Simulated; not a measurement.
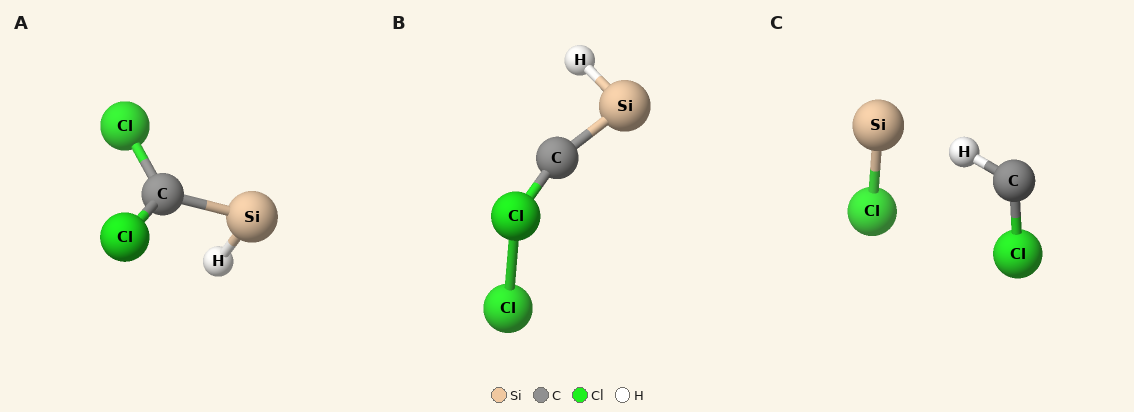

3 stationary structures of one formula. Charge +1, singlet. Geometries: PBE0-D4/def2-TZVP. Electronic energies: B3LYP-D4/def2-TZVPP, without zero-point energy. No frequency run is at hand to confirm each as a minimum.

Which structure is the most stable?

A is lowest (Cs); C lies 18.9 kcal/mol above it (Cs), B lies 66.7 kcal/mol above it (C1).

Run times: 3 timed runs behind this (B3LYP-D4/def2-TZVPP; inputs of 5 atoms) took 2.5 to 2.7 s of wall time each, on 2 threads of Arm Neoverse V2. The hosts were shared with other jobs. The program was a development build.
